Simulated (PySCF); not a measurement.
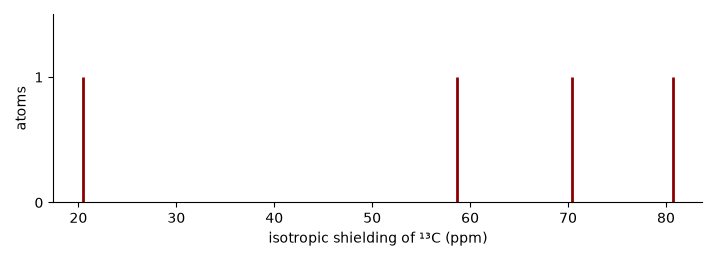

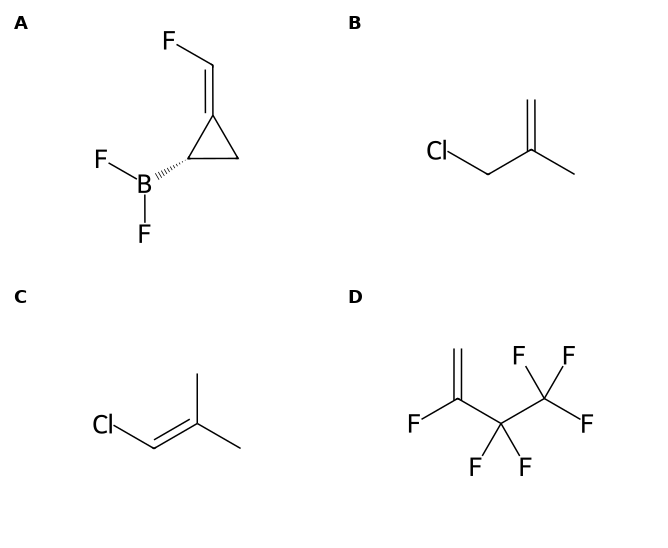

The sticks are computed shieldings of one of the molecules, for one fixed geometry (GFN2-xTB) with near-equal lines merged to their mean. Low shielding means a high chemical shift. Method: GIAO PBE0/pcSseg-1 NMR shielding, non-relativistic, gas phase (PySCF 2.14.0).

Match the spectrum to a structure.

Answer. D, `C=C(F)C(F)(F)C(F)(F)F`. Its 4 C atoms give lines at 20.4, 58.7, 70.4, 80.7 ppm.

Run times: 4 timed runs behind this (PBE0/pcSseg-1 NMR shielding; inputs of 12 atoms) took 7.6 to 24 s of wall time each, on one thread (processor not recorded).
